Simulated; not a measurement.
BClO (SMILES O=BCl): methods side by side

The species is BClO (3 atoms), meant as a singlet with charge 0. SMILES: `O=BCl`. The shape is that of a GFN2-xTB optimisation.

```xyz
3

O     1.0196    0.6062    0.6270
B     0.1131    0.0666    0.0695
Cl   -1.1326   -0.6728   -0.6965
```

Each level gives the energy change with the O1–B2 bond stretched from 1.193 to 1.492 Å (eV). The values are calculated.

| level | kind | program | value (eV) | less FCI/STO-3G | CPU time (all runs) |
| --- | --- | --- | --- | --- | --- |
| HF/STO-3G (restricted) | Hartree–Fock | unnamed code | 3.38 | +1.32 | 0.18 s |
| SVWN5/STO-3G (restricted) | LDA | unnamed code | 2.00 | -0.06 | 1.1 s |
| BLYP/STO-3G (restricted) | GGA | unnamed code | 1.75 | -0.31 | 1.6 s |
| r2SCAN/STO-3G (restricted) | meta-GGA | unnamed code | 2.11 | +0.05 | 4 s |
| BHLYP/STO-3G (restricted) | global hybrid | unnamed code | 2.76 | +0.70 | 1.5 s |
| r2SCAN0/STO-3G (restricted) | hybrid meta-GGA | unnamed code | 2.51 | +0.45 | 4.1 s |
| wB97M-V/STO-3G (restricted) | range-separated hybrid | unnamed code | 2.44 | +0.38 | 24 s |
| B2PLYP/STO-3G (restricted) | double hybrid | unnamed code | 2.06 | 0.00 | 2.3 s |
| CCSD(T)/STO-3G (restricted) | coupled cluster or CI | unnamed code | 2.04 | -0.02 | 0.37 s |
| FCI/STO-3G | exact in the basis | unnamed code | 2.06 | 0.00 | 1.5 s |

FCI/STO-3G is exact within its basis and frozen core, so for wave-function methods in that basis the difference is their error; functionals converge differently with the basis, so for them it is only a difference. The first shape isn't each level's own minimum. The values span 1.75 to 3.38 eV. All rows use very small basis sets, so none should be taken for the real molecule's value. In so small a basis fixed costs decide the times, and correlated methods can beat functionals. Times are those of the runs behind each value, whatever else they computed, on shared processors: orders of magnitude only.

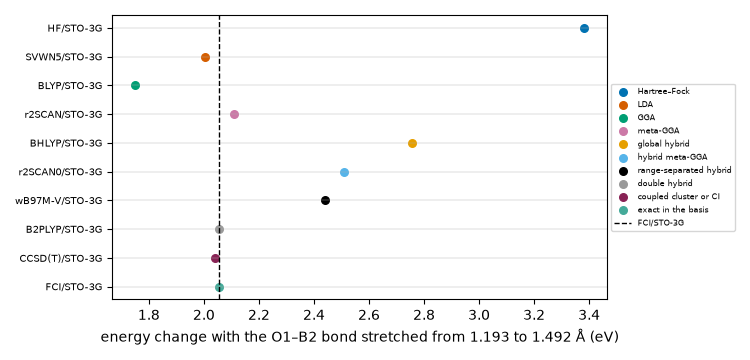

The values of the table, level by level.

Hardware used for the timed runs behind this: one thread of Arm Neoverse V1. The hosts were shared with other jobs. The program was a development build.
